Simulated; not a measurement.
**CuO2: geometry relaxation (part 1 of 2)**

System: CuO2 (Fm-3m, 3 atoms in the cell).
Method: DFT, r2SCAN, plane waves, PAW, spin-polarised.

The structure was made by swapping elements on the sites of another compound; it need not be a known phase. Figures and captions count atoms from 1; the log counts them from 0 in places.

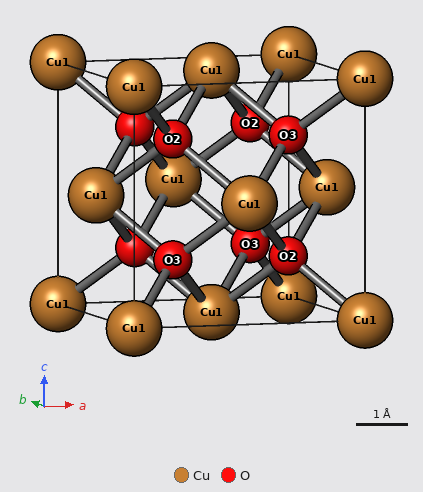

*The input geometry (ball-and-stick view of the cell 4 times as large as that of the calculation, set on its symmetry axes, seen slightly off an axis; atoms are numbered from 1 in the order of the input).*

Near neighbours in the crystal (not all of them lie inside the picture): Cu has 8 O at 2.09 Å; O has 4 Cu at 2.09 Å.

## Input
```yaml
crystal:
  lattice:
    - [0.0, 2.4116437143, 2.4116437143]
    - [2.4116437143, 0.0, 2.4116437143]
    - [2.4116437143, 2.4116437143, 0.0]
  atoms:
    - { symbol: Cu, position: [0.0, 0.0, 0.0], spin: 1.02 }
    - { symbol: O, position: [0.75, 0.75, 0.75], spin: 1.14 }
    - { symbol: O, position: [0.25, 0.25, 0.25], spin: 1.14 }
kpoints:
  mp_grid: { grid: [16, 16, 16] }
hamiltonian:
  xc: r2scan
scf:
  occupations: { method: gaussian, width: 0.005 }
  mixing: { algorithm: broyden, beta: 0.2, ndim: 4 }
output:
  forces: true
  eigenvalues: true
  stress: true
magnetization:
  spin_polarized: true
relax:
  adjacent_minimum: "off"
  f_tol: 0.01
  max_steps: 80
  cell: { stress_tol: 0.05 }
accuracy: low
```

Command:
```bash
dft run input.yaml --threads 1 --pin off --max-ram 3072MiB --backend cpu --events-out ev --progress --plain --runs-dir out
```

## Log
```
settings of this run that can trade accuracy for cost: accuracy: low. Do not mix this run's numbers with those of runs without the same settings; the input reference describes each key
The last accepted step is kept in [file] (removed where the run ends without a failure and the disk answers)
Engine: dft, aarch64-unknown-linux-gnu
Pseudopotentials: kind: paw
Pseudopotential: Cu, paw, valence charge 19, recommended cutoff 500 eV (meta_gga), Cu.paw
Pseudopotential: O, paw, valence charge 6, recommended cutoff 500 eV (meta_gga), O.paw
Functional definition: r2SCAN
  parameter k0 = 0.174
  parameter k1 = 0.065
  parameter a1 = 4.9479
  exchange = r2scan_x(k0 = k0, k1 = k1, a1 = a1)
  correlation = r2scan_c
Crystal: 3 atoms, lattice volume = 28.052 Å³
Basis set: ecut = 500 eV, 725 PW (Γ), exchange–correlation on 75×75×75 points (27 copies of the dense FFT grid, shifted against one another)
Bands: 22, of which v1, the nominal top of the filled ones, is band 16 counted from 1 (15 counted from 0)
Symmetry: 48 space group operations
Space group: Fm-3m (ITA 225), of the structure as read, at distance tolerance 3.0e-5 Å
Magnetic group: BNS 225.116 (UNI 1618), of the structure as read, at distance tolerance 3.0e-5 Å
k-points: 145 of 4096
Non-local potential: Cu, projectors of the file, l = 0: 3, l = 1: 2, l = 2: 3, l = 3: 1
Non-local potential: O, projectors of the file, l = 0: 2, l = 1: 2, l = 2: 1
PAW form: soft (Blöchl's): semilocal exchange-correlation on the pseudo side does not see the compensation charge
PAW frozen core: Cu, regenerated for the run's functional (the file was generated under x = pbe(κ = 0.804, μ = 0.2195149727645171), c = pbe(β = 0.06672455060314922))
PAW frozen core: O, regenerated for the run's functional (the file was generated under x = pbe(κ = 0.804, μ = 0.2195149727645171), c = pbe(β = 0.06672455060314922))
PAW one-centre angular grid: Cu, 590 points (default); XC on 160 Gauss nodes
PAW one-centre angular grid: O, 302 points (default); XC on 160 Gauss nodes
Initial density: superposition of atomic densities (chi_scale 0.1, normalization cell, long waves kept (reshape's long-wave potential 0.00 eV rms))
Starting moments: Σ|m| = 3.3 μB on 3 of 3 sites
Initial wavefunctions: pseudopotential atomic-orbital guess
Functional: x = r2scan, c = r2scan; τ floored in thin density (d = 2e-4 eV/Å³)
SCF iter   1: F=—  HF=-7762.702700 eV  |F-HF|=—  |Δ(HF+E_count)|=         —  Δρ=9.91e-2 (↑2.38e-2 ↓9.91e-2)  dr2=2.57e0  dr2_τ=3.75e-2  dr2_m=5.20e-1  M=2.600 μB ∫|m|=2.654 μB  β_m=0.20  ethr=3.10e-3  ⟨swp⟩=4.9  Hψ=25247  notcnv=0
preconditioner: auto → Kerker (q_TF=auto, 2.774 Å⁻¹)  [metal: Δε(μ)=0.001 eV  Ē_g=17.601 eV  σ=0.005 eV  W_gap=0.13  n_scr=14 (ndim 4)  ℏωp=33.6 eV  f_vac=0.036  D(μ)=2.52/eV (n_scr^D=26)]
spin=Collinear: Kerker preconditioning applied to the charge; magnetization (m = ρ↑ − ρ↓) channel mixes plain (no charge-response kernel on spin).
SCF iter   2: F=—  HF=-7762.514100 eV  |F-HF|=—  |Δ(HF+E_count)|=   1.89e-1  Δρ=2.58e-2 (↑1.67e-2 ↓2.58e-2)  dr2=1.16e-1  dr2_τ=9.76e-3  dr2_m=4.78e-2  M=2.690 μB ∫|m|=2.754 μB  β_m=0.20  ethr=3.10e-3  ⟨swp⟩=2.7  Hψ=11997  notcnv=0  defer=513  κ⁻¹=1.0e0(r=1)
SCF iter   3: F=—  HF=-7762.671430 eV  |F-HF|=—  |Δ(HF+E_count)|=   1.57e-1  Δρ=2.35e-2 (↑1.41e-2 ↓2.35e-2)  dr2=8.46e-2  dr2_τ=2.98e-3  dr2_m=3.29e-2  M=2.727 μB ∫|m|=2.802 μB  β_m=1.00  ethr=3.74e-4  ⟨swp⟩=2.5  Hψ=9590  notcnv=0  defer=509  κ⁻¹=9.3e-4(r=2)
SCF iter   4: F=—  HF=-7762.995687 eV  |F-HF|=—  |Δ(HF+E_count)|=   3.24e-1  Δρ=8.12e-3 (↑6.42e-3 ↓8.12e-3)  dr2=1.61e-2  dr2_τ=5.97e-4  dr2_m=7.29e-3  M=2.726 μB ∫|m|=2.859 μB  β_m=1.00  ethr=2.73e-4  ⟨swp⟩=2.5  Hψ=12670  notcnv=0  defer=511  κ⁻¹=2.9e-4(r=3)
SCF iter   5: F=—  HF=-7763.030213 eV  |F-HF|=—  |Δ(HF+E_count)|=   3.45e-2  Δρ=2.55e-2 (↑5.85e-3 ↓2.55e-2)  dr2=1.48e-1  dr2_τ=6.46e-4  dr2_m=5.10e-2  M=2.828 μB ∫|m|=2.973 μB  β_m=0.20  ethr=5.20e-5  ⟨swp⟩=2.5  Hψ=12506  notcnv=0  defer=513  κ⁻¹=6.7e-5(r=4)
SCF iter   6: F=—  HF=-7763.036143 eV  |F-HF|=—  |Δ(HF+E_count)|=   5.93e-3  Δρ=9.86e-3 (↑5.04e-3 ↓9.86e-3)  dr2=1.52e-2  dr2_τ=5.93e-4  dr2_m=1.19e-2  M=2.828 μB ∫|m|=2.973 μB  β_m=1.00  ethr=5.20e-5  ⟨swp⟩=2.5  Hψ=11158  notcnv=0  defer=509  κ⁻¹=1.2e-4(r=4)
SCF iter   7: F=—  HF=-7763.027295 eV  |F-HF|=—  |Δ(HF+E_count)|=   8.85e-3  Δρ=1.65e-2 (↑2.39e-3 ↓1.65e-2)  dr2=6.99e-2  dr2_τ=7.18e-4  dr2_m=1.34e-2  M=2.822 μB ∫|m|=2.973 μB  β_m=0.20  ethr=4.90e-5  ⟨swp⟩=2.5  Hψ=11221  notcnv=0  defer=509  κ⁻¹=1.7e-3(r=4)
SCF iter   8: F=—  HF=-7763.049571 eV  |F-HF|=—  |Δ(HF+E_count)|=   2.23e-2  Δρ=3.70e-3 (↑3.70e-3 ↓2.72e-3)  dr2=4.27e-4  dr2_τ=2.56e-4  dr2_m=2.50e-3  M=2.883 μB ∫|m|=3.033 μB  β_m=1.00  ethr=4.90e-5  ⟨swp⟩=2.4  Hψ=11028  notcnv=0  defer=509  κ⁻¹=2.2e-5(r=4)
SCF iter   9: F=—  HF=-7763.064575 eV  |F-HF|=—  |Δ(HF+E_count)|=   1.50e-2  Δρ=1.42e-2 (↑3.71e-3 ↓1.42e-2)  dr2=6.69e-2  dr2_τ=4.85e-4  dr2_m=7.25e-3  M=2.891 μB ∫|m|=3.045 μB  β_m=0.20  ethr=1.38e-6  ⟨swp⟩=3.1  Hψ=14711  notcnv=0  defer=508  κ⁻¹=3.6e-5(r=4)
SCF iter  10: F=—  HF=-7763.070925 eV  |F-HF|=—  |Δ(HF+E_count)|=   6.35e-3  Δρ=3.62e-3 (↑3.62e-3 ↓1.60e-3)  dr2=1.79e-3  dr2_τ=1.60e-4  dr2_m=1.20e-3  M=2.916 μB ∫|m|=3.073 μB  β_m=1.00  ethr=1.38e-6  ⟨swp⟩=3.0  Hψ=13327  notcnv=0  defer=508  κ⁻¹=5.6e-5(r=4)
SCF iter  11: F=—  HF=-7763.077073 eV  |F-HF|=—  |Δ(HF+E_count)|=   6.15e-3  Δρ=2.70e-3 (↑2.46e-3 ↓2.70e-3)  dr2=4.22e-3  dr2_τ=4.61e-5  dr2_m=3.91e-4  M=2.933 μB ∫|m|=3.093 μB  β_m=0.20  ethr=1.38e-6  ⟨swp⟩=2.3  Hψ=12751  notcnv=0  defer=507  κ⁻¹=5.7e-5(r=4)
SCF iter  12: F=—  HF=-7763.084984 eV  |F-HF|=—  |Δ(HF+E_count)|=   7.91e-3  Δρ=3.23e-3 (↑3.23e-3 ↓1.76e-3)  dr2=2.80e-3  dr2_τ=2.76e-5  dr2_m=7.53e-4  M=2.949 μB ∫|m|=3.109 μB  β_m=1.00  ethr=1.38e-6  ⟨swp⟩=2.0  Hψ=11819  notcnv=0  defer=507  κ⁻¹=1.5e-4(r=4)
SCF iter  13: F=—  HF=-7763.088172 eV  |F-HF|=—  |Δ(HF+E_count)|=   3.19e-3  Δρ=2.95e-3 (↑2.95e-3 ↓1.80e-3)  dr2=3.33e-3  dr2_τ=3.34e-5  dr2_m=3.61e-4  M=2.968 μB ∫|m|=3.131 μB  β_m=1.00  ethr=1.38e-6  ⟨swp⟩=2.0  Hψ=10488  notcnv=0  defer=507  κ⁻¹=5.1e-5(r=4)
SCF iter  14: F=—  HF=-7763.090621 eV  |F-HF|=—  |Δ(HF+E_count)|=   2.45e-3  Δρ=2.88e-3 (↑2.58e-3 ↓2.88e-3)  dr2=1.80e-3  dr2_τ=5.47e-5  dr2_m=1.28e-3  M=2.989 μB ∫|m|=3.154 μB  β_m=1.00  ethr=1.38e-6  ⟨swp⟩=2.6  Hψ=12199  notcnv=0  defer=507  κ⁻¹=2.7e-4(r=4)
SCF iter  15: F=—  HF=-7763.090894 eV  |F-HF|=—  |Δ(HF+E_count)|=   2.74e-4  Δρ=2.05e-3 (↑2.05e-3 ↓1.55e-3)  dr2=2.21e-3  dr2_τ=2.87e-5  dr2_m=8.66e-5  M=2.992 μB ∫|m|=3.159 μB  β_m=0.80  ethr=1.38e-6  ⟨swp⟩=2.0  Hψ=12281  notcnv=0  defer=506
Mixer restart at iter 15: flushing history
spin-set hold released at iteration 15 (site moments' squared step at or under half its running peak, from the soft ceiling on): the magnetisation degrees of freedom join the quasi-Newton model from the next iteration; the mixer history was flushed
SCF iter  16: F=—  HF=-7763.093834 eV  |F-HF|=—  |Δ(HF+E_count)|=   2.94e-3  Δρ=1.45e-3 (↑1.45e-3 ↓9.01e-4)  dr2=5.58e-4  dr2_τ=1.70e-5  dr2_m=1.31e-4  M=2.997 μB ∫|m|=3.164 μB  β_m=0.80  ethr=1.38e-6  ⟨swp⟩=2.1  Hψ=10793  notcnv=0  defer=506  κ⁻¹=1.0e0(r=1)
SCF iter  17: F=—  HF=-7763.097086 eV  |F-HF|=—  |Δ(HF+E_count)|=   3.25e-3  Δρ=8.65e-4 (↑8.65e-4 ↓6.34e-4)  dr2=2.94e-4  dr2_τ=5.74e-6  dr2_m=1.71e-5  M=2.998 μB ∫|m|=3.167 μB  β_m=0.80  ethr=1.38e-6  ⟨swp⟩=2.0  Hψ=9382  notcnv=0  defer=506  κ⁻¹=8.9e-2(r=2)
SCF iter  18: F=—  HF=-7763.100026 eV  |F-HF|=—  |Δ(HF+E_count)|=   2.94e-3  Δρ=5.20e-4 (↑5.20e-4 ↓3.80e-4)  dr2=8.08e-5  dr2_τ=1.60e-6  dr2_m=2.20e-5  M=3.000 μB ∫|m|=3.172 μB  β_m=0.80  ethr=9.48e-7  ⟨swp⟩=2.1  Hψ=11801  notcnv=0  defer=506  κ⁻¹=9.6e-3(r=3)
SCF iter  19: F=—  HF=-7763.101574 eV  |F-HF|=—  |Δ(HF+E_count)|=   1.55e-3  Δρ=1.61e-4 (↑1.61e-4 ↓1.50e-4)  dr2=8.60e-6  dr2_τ=5.24e-7  dr2_m=4.44e-6  M=3.000 μB ∫|m|=3.175 μB  β_m=0.80  ethr=2.60e-7  ⟨swp⟩=2.1  Hψ=11759  notcnv=0  defer=506  κ⁻¹=4.7e-3(r=4)
SCF iter  20: F=—  HF=-7763.101710 eV  |F-HF|=—  |Δ(HF+E_count)|=   1.36e-4  Δρ=1.06e-4 (↑1.06e-4 ↓9.92e-5)  dr2=6.41e-6  dr2_τ=1.30e-7  dr2_m=9.90e-7  M=3.000 μB ∫|m|=3.175 μB  β_m=0.80  ethr=2.77e-8  ⟨swp⟩=2.0  Hψ=9957  notcnv=0  defer=506  κ⁻¹=2.6e-3(r=4)
SCF iter  21: F=—  HF=-7763.101878 eV  |F-HF|=—  |Δ(HF+E_count)|=   1.69e-4  Δρ=1.16e-4 (↑5.75e-5 ↓1.16e-4)  dr2=4.40e-6  dr2_τ=3.83e-8  dr2_m=9.00e-7  M=3.000 μB ∫|m|=3.176 μB  β_m=0.80  ethr=2.07e-8  ⟨swp⟩=2.0  Hψ=11013  notcnv=0  defer=506  κ⁻¹=2.7e-3(r=4)
SCF iter  22: F=—  HF=-7763.101911 eV  |F-HF|=—  |Δ(HF+E_count)|=   3.24e-5  Δρ=9.20e-5 (↑3.18e-5 ↓9.20e-5)  dr2=2.71e-6  dr2_τ=1.73e-8  dr2_m=4.46e-7  M=3.000 μB ∫|m|=3.176 μB  β_m=0.80  ethr=1.42e-8  ⟨swp⟩=2.0  Hψ=10365  notcnv=0  defer=506  κ⁻¹=3.4e-3(r=4)
SCF iter  23: F=—  HF=-7763.101893 eV  |F-HF|=—  |Δ(HF+E_count)|=   1.81e-5  Δρ=6.62e-5 (↑2.19e-5 ↓6.62e-5)  dr2=1.54e-6  dr2_τ=1.11e-8  dr2_m=2.60e-7  M=3.000 μB ∫|m|=3.177 μB  β_m=0.80  ethr=8.74e-9  ⟨swp⟩=2.0  Hψ=10370  notcnv=0  defer=506  κ⁻¹=4.4e-3(r=4)
SCF iter  24: F=—  HF=-7763.101906 eV  |F-HF|=—  |Δ(HF+E_count)|=   1.34e-5  Δρ=2.24e-5 (↑1.77e-5 ↓2.24e-5)  dr2=2.39e-7  dr2_τ=2.81e-9  dr2_m=2.14e-8  M=3.000 μB ∫|m|=3.176 μB  β_m=0.80  ethr=4.96e-9  ⟨swp⟩=2.0  Hψ=10010  notcnv=0  defer=506  κ⁻¹=4.2e-3(r=4)
SCF iter  25: F=—  HF=-7763.101907 eV  |F-HF|=—  |Δ(HF+E_count)|=   6.04e-7  Δρ=1.55e-5 (↑1.41e-5 ↓1.55e-5)  dr2=9.62e-8  dr2_τ=1.34e-9  dr2_m=1.17e-9  M=3.000 μB ∫|m|=3.176 μB  β_m=0.80  ethr=3.23e-10  ⟨swp⟩=6.1  Hψ=25334  notcnv=0  κ⁻¹=1.1e-2(r=4)
SCF iter  26: F=—  HF=-7763.101908 eV  |F-HF|=—  |Δ(HF+E_count)|=   9.63e-7  Δρ=2.21e-5 (↑9.73e-6 ↓2.21e-5)  dr2=6.92e-8  dr2_τ=1.39e-9  dr2_m=2.21e-8  M=3.000 μB ∫|m|=3.176 μB  β_m=0.80  ethr=3.10e-10  ⟨swp⟩=3.8  Hψ=19403  notcnv=0  κ⁻¹=1.2e-3(r=4)
SCF iter  27: F=—  HF=-7763.101909 eV  |F-HF|=—  |Δ(HF+E_count)|=   1.65e-6  Δρ=1.41e-5 (↑8.29e-6 ↓1.41e-5)  dr2=4.43e-8  dr2_τ=7.51e-10  dr2_m=8.74e-9  M=3.000 μB ∫|m|=3.176 μB  β_m=0.80  ethr=2.23e-10  ⟨swp⟩=4.4  Hψ=21605  notcnv=0  κ⁻¹=5.3e-4(r=4)
SCF iter  28: F=—  HF=-7763.101910 eV  |F-HF|=—  |Δ(HF+E_count)|=   1.07e-6  Δρ=8.01e-6 (↑6.75e-6 ↓8.01e-6)  dr2=2.21e-8  dr2_τ=4.49e-10  dr2_m=3.17e-9  M=3.000 μB ∫|m|=3.176 μB  β_m=0.80  ethr=1.43e-10  ⟨swp⟩=3.7  Hψ=19194  notcnv=0  κ⁻¹=2.8e-3(r=4)
SCF iter  29: F=-7763.101912 eV  HF=-7763.101912 eV  |F-HF|=1.48e-8  |Δ(HF+E_count)|=   1.34e-6  Δρ=3.94e-6 (↑1.58e-6 ↓3.94e-6)  dr2=9.25e-9  dr2_τ=2.56e-11  dr2_m=6.69e-10  M=3.000 μB ∫|m|=3.176 μB  ethr=7.12e-11  ⟨swp⟩=4.8  Hψ=23317  notcnv=0
SCF 1 converged in 29 iterations: F = -7763.101912 eV  dr2 = 9.25e-9
  greatest PAW one-centre occupation: 1.000 electrons in one spin orbital (limit 2), on the Cu atom at site 0 (counted from 0), in its partial waves of l = 0
relax step   1: F+E_penalty+E_count = -7763.10191171 eV  Δ(F+E_penalty+E_count) = +0.000e0 eV  max|allowed force component| = 4.626e-18 eV/Å  Δτ_max = 0.0000 Å  P = +0.080 GPa  Ω = 28.052 Å³  (29 SCF iters, dr2 threshold 1.00e-7 eV, accepted)
Crystal: 3 atoms, lattice volume = 28.059 Å³
Initial density: handed on by an earlier stage of this run
Starting moments: Σ|m| = 3.3 μB on 3 of 3 sites; this step starts from the density that it was given
Initial wavefunctions: those handed on with the density
iter 1 solved again at ethr=4.69e-9 eV; its pass at ethr=3.10e-3 eV (dr2=1.45e-6 eV) is discarded
```

The run behind this (3 atoms in its input) took 2.2 min on one thread of Arm Neoverse V1, with a peak memory of 0.47 GiB. The host was shared with other jobs. The program was a development build.
